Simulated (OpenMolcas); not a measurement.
# A workflow on C3H7F (1-fluoropropane)

We compute the energy (HF/ANO-S-VDZ), then a single-point energy (CASSCF(10,10)/ANO-S-VDZ), then the energy (CASPT2(10,10)/ANO-S-VDZ) of C3H7F (1-fluoropropane). 

The calculation is run with OpenMolcas 26.06.

### 1 Starting point

C3H7F: 11 atoms, total charge 0, spin state singlet. As SMILES, `CCCF`. The shape is that of a PBE0-D4/def2-TZVP optimisation. This is one conformer, not always the lowest.

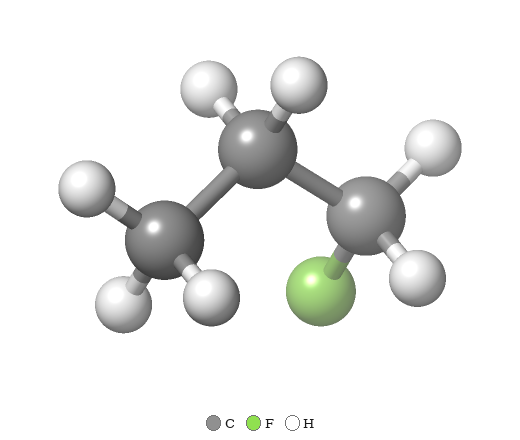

The structure, seen from a chosen angle (carbon grey, fluorine green, hydrogen white).

### 2 A single-point energy at HF/ANO-S-VDZ (RICD fitting) (run 1)

mol.xyz reads:

```xyz
11

C     -0.289630     1.245420    -0.153930
C      0.471690    -0.044890    -0.403110
C      0.008430    -1.183980     0.468130
F     -1.317730    -1.489300     0.199580
H     -1.357130     1.107780    -0.334920
H      0.062640     2.044560    -0.809030
H     -0.166470     1.581680     0.879430
H      0.378320    -0.346810    -1.451230
H      1.541500     0.099250    -0.213770
H      0.073180    -0.923890     1.530510
H      0.595200    -2.089830     0.288350
```

step1.input reads:

```
&GATEWAY
 Coord=mol.xyz
 Basis=ANO-S-VDZ
 Group=NoSym
 RICD

&SEWARD

&SCF
 PrOrbitals=0
```

Run with:

```
$ export MOLCAS_MEM=1860
$ pymolcas step1.input > step1.log
```

Output:

```text
--- Start Module: gateway ---
[...]
--- Stop Module: gateway /rc=_RC_ALL_IS_WELL_ ---
--- Start Module: seward ---
[...]
      Basis functions           50
--- Stop Module: seward /rc=_RC_ALL_IS_WELL_ ---
--- Start Module: scf ---
[...]
       Convergence after  11 Iterations
[...]
::    Total SCF energy                               -217.0706603258
[...]
      Total spin, S                                     0.0000000000
[...]
      Total electronic charge=   34.000000
      Total            charge=   -0.000000
[...]
      Dipole Moment (debye):
      Origin of the operator (angstrom)=   -0.3483   -0.4288    0.0421
                   X=  2.5444E+00               Y=  8.3413E-01               Z=  2.9868E-01           Total=  2.6942E+00
      Quadrupole Moment (debye*angstrom):
[...]
--- Stop Module: scf /rc=_RC_ALL_IS_WELL_ ---
[...]
```

It took 1.9 s on 1 thread of Arm Neoverse V1, shared host; peak memory 0.083 GiB.

### 3 The energy at CASSCF(10,10)/ANO-S-VDZ (RICD fitting) (run 2)

mol.xyz is that of step 2.

step2.inp reads:

```
&gateway
coord
mol.xyz
basis
ANO-S-VDZ
group
NoSym
ricd
&seward
&rasscf
fileorb
$CurrDir/step1.ScfOrb
spin
1
nactel
10 0 0
inactive
12
ras2
10
orblisting
Nothing
orbappear
Compact
```

Run with:

```
$ export MOLCAS_MEM=1860
$ pymolcas step2.inp > step2.log
```

Output:

```text
--- Start Module: gateway ---
[...]
--- Stop Module: gateway /rc=_RC_ALL_IS_WELL_ ---
--- Start Module: seward ---
[...]
      Basis functions           50
--- Stop Module: seward /rc=_RC_ALL_IS_WELL_ ---
--- Start Module: rasscf ---
[...]
      Number of active orbitals                 10
[...]
      Spin quantum number                      0.0
[...]
      Active orbitals                           10
[...]
      Number of CSFs                         19404
[...]
      Number of root(s) required                 1
[...]
      Convergence after 19 iterations
[...]
      printout of CI-coefficients larger than  0.05 for root  1
      energy=    -217.159128
      conf/sym  1111111111     Coeff  Weight
             1  2222200000  -0.97519 0.95101
            99  u222d00u0d  -0.05128 0.00263
           104  2220202000   0.05389 0.00290
           133  2u2d2ud000  -0.05097 0.00260
      Natural orbitals and occupation numbers for root  1
      sym 1:   1.982389   1.982944   1.978015   1.980829   1.975828   0.019389   0.018250   0.019611   0.020830   0.021916
      ************************************************************************************************************************
      *                                                    Final results                                                     *
[...]
::    RASSCF root number  1 Total energy:   -217.15912760
[...]
      Total electronic charge=   34.000000
      Total            charge=   -0.000000
[...]
      Dipole Moment (debye):
      Origin of the operator (angstrom)=   -0.3483   -0.4288    0.0421
                   X=  2.5778E+00               Y=  8.3106E-01               Z=  3.0398E-01           Total=  2.7254E+00
      Quadrupole Moment (debye*angstrom):
[...]
--- Stop Module: rasscf /rc=_RC_ALL_IS_WELL_ ---
[...]
```

Run time: 6.3 s. Hardware: 1 thread of Arm Neoverse V1, shared host; peak memory 0.083 GiB.

### 4 The energy at CASPT2(10,10)/ANO-S-VDZ (RICD fitting, ipea shift 0.25 Eh, pt2 variant SS) (run 3)

mol.xyz is that of step 3.

step3.input reads:

```
* C3H7F CASPT2
>>> EXPORT MOLCAS_PRINT=2

&gateway
  coord=mol.xyz
  basis=ANO-S-VDZ
  group=NoSym
  ricd

&seward

&rasscf
  fileorb=$CurrDir/step2.RasOrb
  spin=1
  nactel=10 0 0
  inactive=12
  ras2=10
  orblisting=Nothing
  orbappear=Compact

&caspt2
  imaginary=0.2
```

Run with:

```
$ export MOLCAS_MEM=1860
$ pymolcas step3.input > step3.log
```

Output:

```text
--- Start Module: gateway ---
[...]
--- Stop Module: gateway /rc=_RC_ALL_IS_WELL_ ---
[...]
      Basis functions           50
[...]
--- Start Module: rasscf ---
[...]
      Number of active orbitals                 10
[...]
      Spin quantum number                      0.0
[...]
      Active orbitals                           10
[...]
      Number of CSFs                         19404
[...]
      Number of root(s) required                 1
[...]
      Convergence after  6 iterations
[...]
      printout of CI-coefficients larger than  0.05 for root  1
      energy=    -217.159128
      conf/sym  1111111111     Coeff  Weight
             1  2222200000  -0.97520 0.95101
            99  u222d00u0d  -0.05127 0.00263
           104  2220202000   0.05390 0.00291
           133  2u2d2ud000  -0.05096 0.00260
      Natural orbitals and occupation numbers for root  1
      sym 1:   1.982389   1.982945   1.978015   1.980830   1.975828   0.019388   0.018249   0.019611   0.020830   0.021915
      ************************************************************************************************************************
      *                                                    Final results                                                     *
[...]
::    RASSCF root number  1 Total energy:   -217.15912760
[...]
      Total electronic charge=   34.000000
      Total            charge=   -0.000000
[...]
      Dipole Moment (debye):
      Origin of the operator (angstrom)=   -0.3483   -0.4288    0.0421
                   X=  2.5778E+00               Y=  8.3108E-01               Z=  3.0395E-01           Total=  2.7254E+00
      Quadrupole Moment (debye*angstrom):
[...]
      E2 (Variational):          -0.2936137755
      Total energy:            -217.4527413764
[...]
      Reference weight:           0.90723
[...]
::    CASPT2 Root  1     Total energy:   -217.45274138
[...]
```

It took 11 s on 1 thread of Arm Neoverse V1, shared host; peak memory 0.083 GiB.

### 5 Outcome

```
                                                      quantity          value
                             run 1, HF/ANO-S-VDZ: total energy  -217.07066 Eh
                            run 1, HF/ANO-S-VDZ: dipole moment         2.69 D
                              run 1, HF/ANO-S-VDZ: HOMO energy      -13.41 eV
                              run 1, HF/ANO-S-VDZ: LUMO energy        3.27 eV
                            run 1, HF/ANO-S-VDZ: HOMO–LUMO gap       16.67 eV
                  run 2, CASSCF(10,10)/ANO-S-VDZ: total energy  -217.15913 Eh
run 2, CASSCF(10,10)/ANO-S-VDZ: dipole moment (CASSCF density)         2.73 D
                  run 3, CASPT2(10,10)/ANO-S-VDZ: total energy  -217.45274 Eh
run 3, CASPT2(10,10)/ANO-S-VDZ: dipole moment (CASSCF density)         2.73 D
```
